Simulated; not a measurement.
# CH3 on Nb(110), longbridge start, 2x2 cell: photoemission fingerprints

Aim: how the adsorbate changes the work function, the valence spectrum and the core levels in CH3 on Nb(110), longbridge start, 2x2 cell.

Calculated with an electronic-structure code; DFT, PBE, plane-wave PAW, default files, scalar-relativistic.

**1. Starting point**

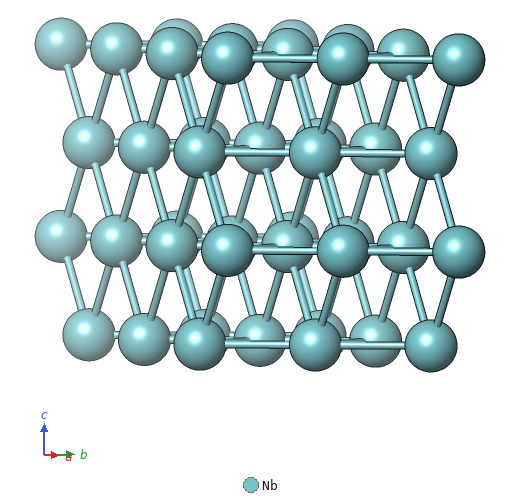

The cell as given, from the side, with the c axis up (niobium teal). 3×2×1 cells are drawn. Some periodic images of atoms are drawn too.

The cell holds 4 atoms: 4 Nb. Its edges and angles: a = 3.310 Å, b = 2.867 Å, c = 22.022 Å, α = 90.0°, β = 90.0°, γ = 54.7°. It derives from Nb. Vacuum lies along c.

**2. The clean face**

The clean face is the reference for what the added atoms change.

File input.yaml:

```yaml
crystal:
  lattice:
    - [3.31, 0.0, 0.0]
    - [1.655, 2.3405234457, 0.0]
    - [0.0, 0.0, 22.0215703372]
  atoms:
    - { symbol: Nb, position: [0.0, 0.0, 0.659424833] }
    - { symbol: Nb, position: [0.5, 0.0, 0.553141611] }
    - { symbol: Nb, position: [0.0, 0.0, 0.446858389] }
    - { symbol: Nb, position: [0.5, 0.0, 0.340575167] }
kpoints:
  mp_grid: { grid: [16, 16, 1] }
scf:
  occupations: { method: fermi_dirac, width: 0.05 }
  n_extra_bands: 12
hamiltonian:
  xc: pbe
  pseudopotentials: { kind: paw }
output:
  forces: true
  write_potential: true
  volumetric_format: []
  dos:
    projected: true
    de: 0.05
    e_range: [-30, 12]
    method: { smearing: { sigma: 0.1, scheme: gaussian } }
efield:
  axis: 3
  dipole_correction: true
relax:
  f_tol: 0.03
  max_steps: 50
  constraints: [{ sites: [2, 3] }]
```

The run is started by

```sh
$ dft run input.yaml --threads 8 --pin off --max-ram 20480MiB --backend cpu --events-out ev --progress --plain --runs-dir out
```

Numbers of over 12 decimals in the logs are rounded to 6 here.

Log:

```text
scf.n_extra_bands = 12 over 26 filled bands (N_el = 52.0): the run solves 38 bands
Engine: dft, x86_64-unknown-linux-gnu
Pseudopotentials: kind: paw
Pseudopotential: Nb, paw, valence charge 13, recommended cutoff 420 eV (normal), Nb.paw
Functional definition: PBE
  parameter kappa = 0.804
  parameter beta = 0.066725
  exchange = pbe_x(kappa = kappa, mu = beta*pi^2/3)
  correlation = pbe_c(beta = beta)
Crystal: 4 atoms, lattice volume = 170.604 Å³
Basis set: ecut = 420 eV, 3347 PW (Γ), exchange–correlation on 48×40×300 points (8 copies of the dense FFT grid, shifted against one another)
Bands: 38, of which v1, the nominal top of the filled ones, is band 26 counted from 1 (25 counted from 0)
Symmetry: 4 space group operations
k-points: 73 of 256
Non-local potential: Nb, projectors of the file, l = 0: 3, l = 1: 2, l = 2: 2, l = 3: 1
PAW form: soft (Blöchl's): semilocal exchange-correlation on the pseudo side does not see the compensation charge
PAW one-centre angular grid: Nb, 590 points (default); XC on 64 Gauss nodes
Initial density: superposition of atomic densities (neutral atoms: chi_scale 0, normalization atom), corrected by the library's trained network
Initial wavefunctions: pseudopotential atomic-orbital guess
Functional: x = pbe(κ = 0.804, μ = 0.219515), c = pbe(β = 0.066725)
SCF iter   1: F=—  HF=-18207.215434 eV  |F-HF|=—  |Δ(HF+E_count)|=         —  Δρ=1.05e-2  dr2=3.48e0  ethr=1.77e-3  p=0.000 e·Å  D=1.77e-13 V/Å  ΔV_dip=-0.00 eV  dr2_dipole=2.90e-6  V_vac-E_F(+/−)=4.88/4.88 eV  ⟨swp⟩=7.4  Hψ=11995  notcnv=0  defer=36
efield: sawtooth ramp at fractional position 0.9500 (placed from the atoms, in the widest stretch of the axis that holds none; the zero of the levels goes with the place), width 0.1000; the density the first Hamiltonian is built on has a dipole p = 0.000 e·Å; the dipole correction subtracts the counter field D = 1.77e-13 V/Å, which shifts the + side's vacuum level by -0.00 eV against the − side's; the planar-averaged density in the ramp window peaks in size at 2.9e-5 e/Å³
preconditioner: auto → LDOS  [metal: Δε(μ)=0.003 eV  Ē_g=4.469 eV  σ=0.050 eV  W_gap=0.01  n_scr=14 (ndim 8)  ℏωp=12.7 eV  f_vac=0.492  D(μ)=4.91/eV (n_scr^D=16)  β→1.0]
SCF iter   2: F=—  HF=-18207.107962 eV  |F-HF|=—  |Δ(HF+E_count)|=   1.07e-1  Δρ=3.13e-3  dr2=1.68e-1  ethr=1.77e-3  p=-0.000 e·Å  D=-4.55e-7 V/Å  ΔV_dip=0.00 eV  dr2_dipole=1.10e-6  V_vac-E_F(+/−)=4.48/4.48 eV  ⟨swp⟩=1.9  Hψ=3644  notcnv=0  defer=169
SCF iter   3: F=—  HF=-18207.104222 eV  |F-HF|=—  |Δ(HF+E_count)|=   3.74e-3  Δρ=7.89e-4  dr2=1.03e-2  ethr=3.22e-4  p=-0.000 e·Å  D=-2.34e-6 V/Å  ΔV_dip=0.00 eV  dr2_dipole=1.99e-7  V_vac-E_F(+/−)=4.55/4.55 eV  ⟨swp⟩=2.0  Hψ=3087  notcnv=0  defer=239
SCF iter   4: F=—  HF=-18207.103559 eV  |F-HF|=—  |Δ(HF+E_count)|=   6.63e-4  Δρ=1.85e-4  dr2=1.20e-4  ethr=1.97e-5  p=0.000 e·Å  D=6.89e-7 V/Å  ΔV_dip=-0.00 eV  dr2_dipole=3.00e-9  V_vac-E_F(+/−)=4.53/4.53 eV  ⟨swp⟩=2.0  Hψ=3257  notcnv=0  defer=240
iter 5 did not close the SCF: its close was put off for the readings that it lacked (scf_convergence_deferred on its scf_iter line)
SCF iter   5: F=-18207.103558 eV  HF=-18207.103557 eV  |F-HF|=1.06e-6  |Δ(HF+E_count)|=   2.18e-6  Δρ=3.83e-5  dr2=4.32e-6  ethr=2.30e-7  p=0.000 e·Å  D=3.86e-7 V/Å  ΔV_dip=-0.00 eV  dr2_dipole=1.72e-10  V_vac-E_F(+/−)=4.53/4.53 eV  ⟨swp⟩=2.0  Hψ=3462  notcnv=0  defer=238
SCF iter   6: F=-18207.103560 eV  HF=-18207.103561 eV  |F-HF|=5.83e-7  |Δ(HF+E_count)|=   3.66e-6  Δρ=1.23e-5  dr2=1.02e-6  ethr=8.30e-9  p=0.000 e·Å  D=2.99e-7 V/Å  ΔV_dip=-0.00 eV  dr2_dipole=1.91e-12  V_vac-E_F(+/−)=4.53/4.53 eV  ⟨swp⟩=13.8  Hψ=23621  notcnv=0
SCF 1 converged in 6 iterations: F = -18207.103560 eV  dr2 = 1.02e-6
  greatest PAW one-centre occupation: 0.998 electrons in one spin orbital (limit 2), on the Nb atom at site 1 (counted from 0), in its partial waves of l = 0
relax step   1: F+E_penalty+E_count = -18207.10356019 eV  Δ(F+E_penalty+E_count) = +0.000e0 eV  max|allowed force component| = 4.081e-1 eV/Å  Δτ_max = 0.0000 Å  (6 SCF iters, dr2 threshold 2.25e-5 eV, accepted)
Initial density: handed on by an earlier stage of this run
Initial wavefunctions: those handed on with the density
iter 1 solved again at ethr=1.91e-3 eV; its pass at ethr=3.10e-3 eV (dr2=9.96e-1 eV) is discarded
SCF iter   1: F=—  HF=-18207.172203 eV  |F-HF|=—  |Δ(HF+E_count)|=         —  Δρ=1.13e-2  dr2=9.46e-1  ethr=1.91e-3  p=0.000 e·Å  D=2.68e-7 V/Å  ΔV_dip=-0.00 eV  dr2_dipole=9.20e-3  V_vac-E_F(+/−)=4.57/4.57 eV  ⟨swp⟩=1.0  Hψ=10262  notcnv=0  defer=191
efield: sawtooth ramp at fractional position 0.9500 (handed on by an earlier solve), width 0.1000; the density the first Hamiltonian is built on has a dipole p = 0.000 e·Å; the dipole correction subtracts the counter field D = 2.68e-7 V/Å, which shifts the + side's vacuum level by -0.00 eV against the − side's; the planar-averaged density in the ramp window peaks in size at 8.9e-6 e/Å³
preconditioner: auto → LDOS  [metal: Δε(μ)=0.016 eV  Ē_g=4.562 eV  σ=0.050 eV  W_gap=0.08  n_scr=14 (ndim 8)  ℏωp=12.7 eV  f_vac=0.498  D(μ)=4.79/eV (n_scr^D=14)  β→1.0]
SCF iter   2: F=—  HF=-18207.121773 eV  |F-HF|=—  |Δ(HF+E_count)|=   5.04e-2  Δρ=5.05e-3  dr2=1.87e-1  ethr=1.82e-3  p=0.012 e·Å  D=1.24e-2 V/Å  ΔV_dip=-0.27 eV  dr2_dipole=1.62e-3  V_vac-E_F(+/−)=4.26/4.53 eV  ⟨swp⟩=2.2  Hψ=3834  notcnv=0  defer=194
SCF iter   3: F=—  HF=-18207.107789 eV  |F-HF|=—  |Δ(HF+E_count)|=   1.40e-2  Δρ=1.83e-3  dr2=2.53e-2  ethr=3.59e-4  p=0.005 e·Å  D=4.81e-3 V/Å  ΔV_dip=-0.11 eV  dr2_dipole=1.66e-3  V_vac-E_F(+/−)=4.44/4.55 eV  ⟨swp⟩=2.8  Hψ=4238  notcnv=0  defer=235
SCF iter   4: F=—  HF=-18207.104446 eV  |F-HF|=—  |Δ(HF+E_count)|=   3.34e-3  Δρ=3.85e-4  dr2=5.27e-4  ethr=4.86e-5  p=0.005 e·Å  D=5.75e-3 V/Å  ΔV_dip=-0.13 eV  dr2_dipole=1.27e-5  V_vac-E_F(+/−)=4.42/4.54 eV  ⟨swp⟩=2.4  Hψ=4315  notcnv=0  defer=248
SCF iter   5: F=—  HF=-18207.104356 eV  |F-HF|=—  |Δ(HF+E_count)|=   8.96e-5  Δρ=1.10e-4  dr2=3.97e-5  ethr=1.01e-6  p=0.005 e·Å  D=5.71e-3 V/Å  ΔV_dip=-0.13 eV  dr2_dipole=2.86e-6  V_vac-E_F(+/−)=4.42/4.54 eV  ⟨swp⟩=2.5  Hψ=3863  notcnv=0  defer=249
SCF iter   6: F=-18207.104366 eV  HF=-18207.104372 eV  |F-HF|=5.31e-6  |Δ(HF+E_count)|=   1.54e-5  Δρ=3.19e-5  dr2=6.20e-6  ethr=2.00e-8  p=0.005 e·Å  D=5.53e-3 V/Å  ΔV_dip=-0.12 eV  dr2_dipole=2.10e-6  V_vac-E_F(+/−)=4.42/4.54 eV  ⟨swp⟩=17.6  Hψ=24614  notcnv=0
SCF 2 converged in 6 iterations: F = -18207.104366 eV  dr2 = 6.20e-6
  Residual-converged pass: ⟨swp⟩=1.0  Hψ=3067  notcnv=0  max |occ|·‖R‖ = 7.0e-9 eV (tolerance 1.0e-8 eV)  dr2=6.20e-6  dr2_onsite=3.37e-8  max |Δocc| = 2.5e-10
relax step   2: F+E_penalty+E_count = -18207.10436628 eV  Δ(F+E_penalty+E_count) = -8.061e-4 eV  max|allowed force component| = 5.159e-1 eV/Å  Δτ_max = 0.1926 Å  (6 SCF iters, dr2 threshold 1.04e-5 eV, accepted)
iter 1 solved again at ethr=4.84e-4 eV; its pass at ethr=3.10e-3 eV (dr2=2.52e-1 eV) is discarded
SCF iter   1: F=—  HF=-18207.143816 eV  |F-HF|=—  |Δ(HF+E_count)|=         —  Δρ=5.45e-3  dr2=2.55e-1  ethr=4.84e-4  p=0.005 e·Å  D=5.53e-3 V/Å  ΔV_dip=-0.12 eV  dr2_dipole=3.56e-3  V_vac-E_F(+/−)=4.40/4.52 eV  ⟨swp⟩=1.5  Hψ=9172  notcnv=0  defer=232
efield: sawtooth ramp at fractional position 0.9500 (handed on by an earlier solve), width 0.1000; the density the first Hamiltonian is built on has a dipole p = 0.005 e·Å; the dipole correction subtracts the counter field D = 5.53e-3 V/Å, which shifts the + side's vacuum level by -0.12 eV against the − side's; the planar-averaged density in the ramp window peaks in size at 6.3e-6 e/Å³
preconditioner: auto → LDOS  [metal: Δε(μ)=0.012 eV  Ē_g=4.486 eV  σ=0.050 eV  W_gap=0.06  n_scr=14 (ndim 8)  ℏωp=12.7 eV  f_vac=0.494  D(μ)=5.45/eV (n_scr^D=36)  β→1.0]
SCF iter   2: F=—  HF=-18207.130359 eV  |F-HF|=—  |Δ(HF+E_count)|=   1.35e-2  Δρ=1.94e-3  dr2=1.78e-2  ethr=4.84e-4  p=-0.000 e·Å  D=-1.48e-4 V/Å  ΔV_dip=0.00 eV  dr2_dipole=6.94e-6  V_vac-E_F(+/−)=4.55/4.55 eV  ⟨swp⟩=2.2  Hψ=3440  notcnv=0  defer=232
SCF iter   3: F=—  HF=-18207.129134 eV  |F-HF|=—  |Δ(HF+E_count)|=   1.22e-3  Δρ=9.44e-4  dr2=7.11e-3  ethr=3.42e-5  p=0.003 e·Å  D=3.26e-3 V/Å  ΔV_dip=-0.07 eV  dr2_dipole=8.46e-4  V_vac-E_F(+/−)=4.46/4.54 eV  ⟨swp⟩=3.3  Hψ=5442  notcnv=0  defer=234
SCF iter   4: F=—  HF=-18207.128123 eV  |F-HF|=—  |Δ(HF+E_count)|=   1.01e-3  Δρ=2.94e-4  dr2=6.74e-4  ethr=1.37e-5  p=0.003 e·Å  D=2.72e-3 V/Å  ΔV_dip=-0.06 eV  dr2_dipole=9.12e-5  V_vac-E_F(+/−)=4.48/4.54 eV  ⟨swp⟩=1.9  Hψ=3340  notcnv=0  defer=235
SCF iter   5: F=—  HF=-18207.128085 eV  |F-HF|=—  |Δ(HF+E_count)|=   3.77e-5  Δρ=5.31e-5  dr2=2.83e-5  ethr=1.30e-6  p=0.002 e·Å  D=2.55e-3 V/Å  ΔV_dip=-0.06 eV  dr2_dipole=5.80e-6  V_vac-E_F(+/−)=4.48/4.54 eV  ⟨swp⟩=2.1  Hψ=3300  notcnv=0  defer=235
SCF iter   6: F=-18207.128085 eV  HF=-18207.128086 eV  |F-HF|=8.02e-7  |Δ(HF+E_count)|=   5.49e-7  Δρ=1.38e-5  dr2=1.02e-6  ethr=3.20e-8  p=0.002 e·Å  D=2.60e-3 V/Å  ΔV_dip=-0.06 eV  dr2_dipole=3.11e-7  V_vac-E_F(+/−)=4.48/4.54 eV  ⟨swp⟩=16.8  Hψ=23307  notcnv=0
SCF 3 converged in 6 iterations: F = -18207.128085 eV  dr2 = 1.02e-6
relax step   3: F+E_penalty+E_count = -18207.12808502 eV  Δ(F+E_penalty+E_count) = -2.372e-2 eV  max|allowed force component| = 1.889e-2 eV/Å  Δτ_max = 0.0912 Å  (6 SCF iters, dr2 threshold 1.66e-5 eV, accepted)
iter 1 solved again at ethr=1.95e-9 eV; its pass at ethr=3.10e-3 eV (dr2=1.02e-6 eV) is discarded
SCF iter   1: F=—  HF=-18207.128060 eV  |F-HF|=—  |Δ(HF+E_count)|=         —  Δρ=1.38e-5  dr2=1.01e-6  ethr=1.95e-9  p=0.002 e·Å  D=2.60e-3 V/Å  ΔV_dip=-0.06 eV  dr2_dipole=3.10e-7  V_vac-E_F(+/−)=4.48/4.54 eV  ⟨swp⟩=1.0  Hψ=7300  notcnv=0
efield: sawtooth ramp at fractional position 0.9500 (handed on by an earlier solve), width 0.1000; the density the first Hamiltonian is built on has a dipole p = 0.002 e·Å; the dipole correction subtracts the counter field D = 2.60e-3 V/Å, which shifts the + side's vacuum level by -0.06 eV against the − side's; the planar-averaged density in the ramp window peaks in size at 6.4e-6 e/Å³
preconditioner: auto → LDOS  [metal: Δε(μ)=0.029 eV  Ē_g=4.486 eV  σ=0.050 eV  W_gap=0.14  n_scr=14 (ndim 8)  ℏωp=12.7 eV  f_vac=0.494  D(μ)=5.21/eV (n_scr^D=28)  β→1.0]
SCF iter   2: F=—  HF=-18207.128086 eV  |F-HF|=—  |Δ(HF+E_count)|=   2.62e-5  Δρ=9.91e-6  dr2=6.47e-7  ethr=1.95e-9  p=0.002 e·Å  D=2.60e-3 V/Å  ΔV_dip=-0.06 eV  dr2_dipole=8.69e-8  V_vac-E_F(+/−)=4.48/4.54 eV  ⟨swp⟩=2.3  Hψ=4094  notcnv=0
SCF iter   3: F=-18207.128086 eV  HF=-18207.128086 eV  |F-HF|=5.05e-8  |Δ(HF+E_count)|=   3.89e-8  Δρ=2.74e-6  dr2=5.69e-8  ethr=1.92e-10  p=0.002 e·Å  D=2.62e-3 V/Å  ΔV_dip=-0.06 eV  dr2_dipole=2.22e-8  V_vac-E_F(+/−)=4.48/4.54 eV  ⟨swp⟩=9.8  Hψ=19895  notcnv=0
SCF 4 converged in 3 iterations: F = -18207.128086 eV  dr2 = 5.69e-8
relax step   4: F+E_penalty+E_count = -18207.12808600 eV  Δ(F+E_penalty+E_count) = -9.780e-7 eV  max|allowed force component| = 1.875e-2 eV/Å  Δτ_max = 0.0000 Å  (3 SCF iters, accepted)
NSCF: frozen V_eff on 73 k-points
the band table was solved once a step of the walk had ended and its energy, with any forces and stress, was formed, with the checks that follow a solve (14228 applications of the Hamiltonian). They found nothing against the state; the energy, forces and stress were not computed again (output.eigenvalues in the input reference)
WARN: The output density's exchange-correlation potential varies sharply where the density is thin. Do not read a vacuum level from v_tot or v_xc, or from such a field of the output density. On a cell that repeats whose density bears no net charge and no dipole along the vacuum's axis use v_es (v_loc + v_h of the components); under efield.dipole_correction with no amplitude use v_es + v_field, which holds any externa [...]
SCF converged after 3 iterations
Free energy (F): -18207.128086 eV
Harris-Foulkes:  -18207.128086 eV  (|F-HF|=5.05e-8)
Internal energy: -18207.084410 eV  (E = F + TS)
E sigma→0 (E₀):  -18207.106248 eV
Entropy (-TS):   -0.043676 eV (-10.919 meV/atom)
Fermi energy:    5.103069 eV
Dipole field:    D = 0.002408 V/Å  (p = 0.002270 e·Å, saw-weighted, corrected)
Work function:   Φ+ = 4.4815 eV   Φ− = 4.5345 eV
Levels:          The Fermi level and band energies are counted from a zero that moves with the ramp; work functions are not
--- Per-component energies (eV) ---
  E_band       = -934.143980
  E_kinetic    = 1574.491829
  E_local      = -42885.475423  (includes V_loc(G=0)·N_el)
  E_nonlocal   = 481.648018
  E_hartree    = 20586.978677
  E_xc         = -699.150896
  E_vxc        = -847.723706  (∫ρ·V_xc dr)
  E_paw        = -12293.976255  (= ΣΔE_a)
  E_vpaw       = -431.038016  (= ΣTr[D̂ρ^β])
  E_aug_tail   = 0.000026  (compensation charges beyond the density's cutoff)
  E_efield     = 0.000003  (sawtooth field / dipole correction)
  E_vefield    = 0.002798  (∫n·V_field dr)
  E_ewald      = 15028.399612
  E_smearing   = -0.043676  (= −TS)
  E_closure    = -0.000000  (closes the sum)
  Σ components = -18207.128086   (vs F -18207.128086, Δ=0.00e0)
--- Forces (eV/Å), atoms counted from 1 ---
  atom   1  Nb     0.00000000     0.00000000     0.01341331
  atom   2  Nb     0.00000000    -0.00000000    -0.01874583
  atom   3  Nb     0.00000000    -0.00000000    -0.44294195
  atom   4  Nb     0.00000000     0.00000000     0.44835747
  max |Σ_I F_I| component: 8.30e-5 eV/Å
--- Band table (eV; the first three rows and the last of 73) ---
  k-point 0: bands = [... 22 lower, 4.5642, 4.6255, 4.7963, 5.1996, 5.3026, 5.6885, 5.7676, 6.8096, ... 8 higher]
  k-point 1: bands = [... 22 lower, 4.6241, 4.7066, 4.8528, 5.2880, 5.3458, 5.5984, 5.6077, 6.3471, ... 8 higher]
  k-point 2: bands = [... 22 lower, 4.5666, 4.9256, 5.0520, 5.1626, 5.2192, 5.4645, 5.5752, 5.7569, ... 8 higher]
  k-point 72: bands = [... 22 lower, 3.9948, 4.4507, 4.5160, 4.5972, 5.1601, 5.1754, 5.3398, 6.8803, ... 8 higher]
--- Relaxed structure (4 steps of the walk, 4 accepted, 0 SCFs on fresh bases) ---
  F+E_penalty+E_count = -18207.12808600 eV   max|allowed force component| = 1.875e-2 eV/Å
  atoms:
    - { symbol: Nb, position: [1.202748278316725e-18, -2.40549655663345e-18, 0.654819] }
    - { symbol: Nb, position: [0.5, 2.892976226514011e-19, 0.553696] }
    - { symbol: Nb, position: [0.0, 0.0, 0.446858389] }
    - { symbol: Nb, position: [0.5, 0.0, 0.340575167] }
```

The job ended after 9 s (8 threads of Intel Xeon 6975P-C (Granite Rapids), shared host; peak memory 0.93 GiB).

The steps of the relaxation:

```csv
step,energy less that of the first step (eV),largest force component (eV/Å)
1,0.0000,0.4081
2,-0.0008,0.5159
3,-0.0245,0.0189
4,-0.0245,0.0187
```

Forces are held to the 4 operations that the run works with; a distortion that breaks them can't arise in this run.

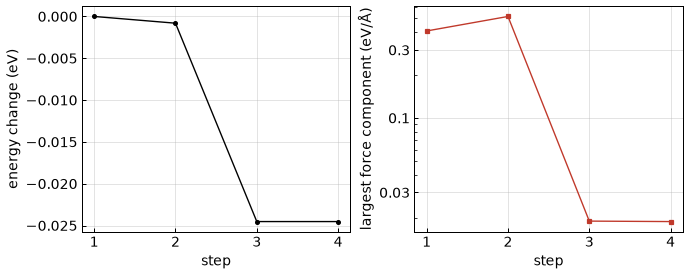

Energy and largest force along the relaxation.

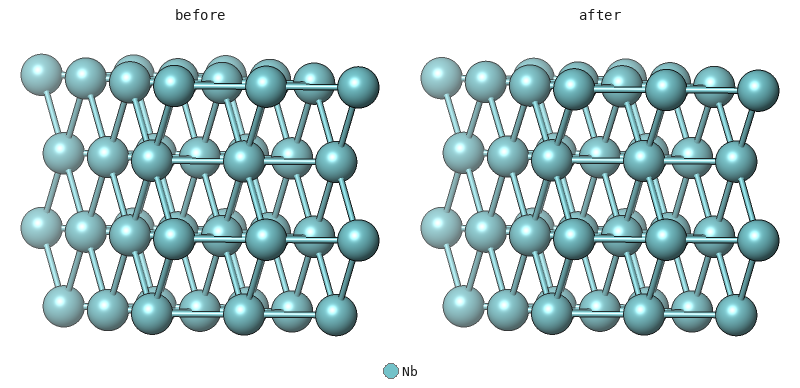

The structure before and after the relaxation, drawn at the same scale.

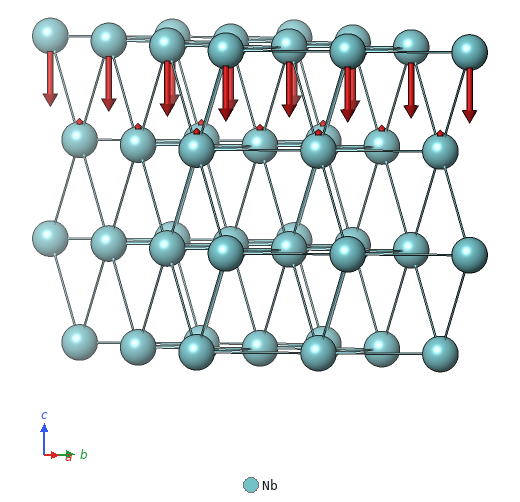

Displacements in the relaxation, exaggerated; the longest in the cell stands for 0.10 Å. 3×2×1 cells are drawn. Some periodic images of atoms are drawn too.

The atoms that moved most (Å):

```csv
atom,dx,dy,dz,length
Nb1,0.000,0.000,-0.101,0.101
Nb2,0.000,0.000,0.012,0.012
```

The relaxed structure:

```xyz
4
Lattice="3.3100 0.0000 0.0000 1.6550 2.3405 0.0000 0.0000 0.0000 22.0216" Properties=species:S:1:pos:R:3
Nb    0.0000    0.0000   14.4201
Nb    1.6550    0.0000   12.1932
Nb    0.0000    0.0000    9.8405
Nb    1.6550    0.0000    7.5000
```

Numbers from this step:

```
free energy                                    : -18207.1281 eV
energy at zero smearing                        : -18207.1062 eV
smearing term TS                               : 0.04368 eV
Fermi energy                                   : 5.103 eV
symmetry operations                            : 4
zero of energy                                 : Fermi level
share of occupied states in no projected shell : 0.0074 of the occupied states in the window
DOS at the Fermi level                         : 5.204 states/eV/cell
work function, upper face                      : 4.479 eV
work function, lower face                      : 4.537 eV
```

The planar mean, electrostatic potential oscillates, so the rows of the table below give means over windows of 1 Å about each position, cut where the curve ends. Its maxima inside the range that stand out by 2 % of the span (Å: eV): 8.7: -0.996, 11.0: -0.981, 13.4: -2.06. Its minima: 7.5: -21.7, 9.8: -21.5, 12.2: -21.5, 14.4: -21.7.

From the Fermi level. Planar mean, electrostatic potential against z; means over each step:

```csv
z (Å),"planar mean, electrostatic potential (eV)"
0,4.51
1,4.53
2,4.54
3,4.53
4,4.51
5,4.26
6,2.00
7,-12.7
8,-12.5
9,-6.14
10,-17.5
11,-3.47
12,-17.2
13,-7.12
14,-14.1
15,-11.1
16,2.36
17,4.25
18,4.46
19,4.48
20,4.48
21,4.48
```

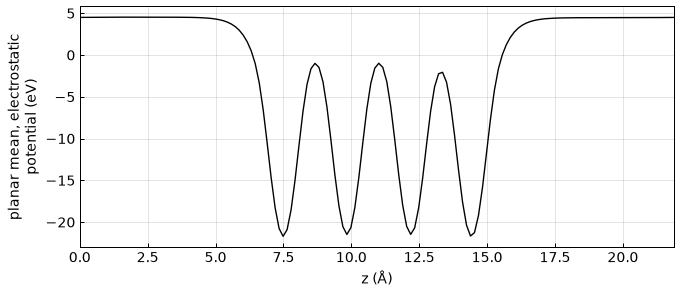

Planar mean, electrostatic potential against z.

The spectra weight each projected shell by its atomic cross section (Dirac–Hartree–Slater) and angular factor, for linear light with the analyser at 0° from the polarisation. Broadening, on top of any smearing of the DOS itself: a Gaussian of 0.15 eV and a Lorentzian of 0.1 eV plus 0 times the binding energy (full widths), Fermi edge at 20 K. Each atom is damped by exp[−depth/(λ cos θ)], θ = 75° from the normal, λ from the universal curve. Curves are cut 10 eV under the photon energy, above any shell that the free atom's threshold puts out of reach, or at the lower edge of the window: 11.2 eV at 21.2 eV, 30 eV at 40.8 eV, 30 eV at 1486.7 eV, 30 eV at 5414.7 eV and 30 eV at 8047.8 eV. Dipole terms alone, which is rough above 3 keV; no background, satellites or final-state effects.

How the area divides among the shells (%):

```csv
shell,21.2 eV,40.8 eV,1486.7 eV,5414.7 eV,8047.8 eV
Nb 5s,0.2,0.5,3.3,9.3,13.1
Nb 4p,0.0,12.1,50.4,73.8,75.5
Nb 4d,99.8,87.3,46.2,16.7,11.2
```

The window's lower edge cuts through Nb 4p, so the shares at energies that reach it are artefacts of the cut.

At the Fermi level the DOS is 5.20 states/eV a cell, and on the broadened curves Nb 4d holds 85 % of the total there.

[end of part 1 of 4]

[Logs are printed without paths, hosts, clocks, repeated set-up lines and the standing remarks that a program may print on its own settings, such as how far it seeks lower states.]

[Hosts, paths, dates, database ids (printed as entryN), source tags and the programs' standing remarks are cut or masked in the printed files.]

[Maps of the electrostatic potential energy from the program leave out the sawtooth potential of an applied field or a dipole correction, so their vacuum need not be flat; work functions include it.]
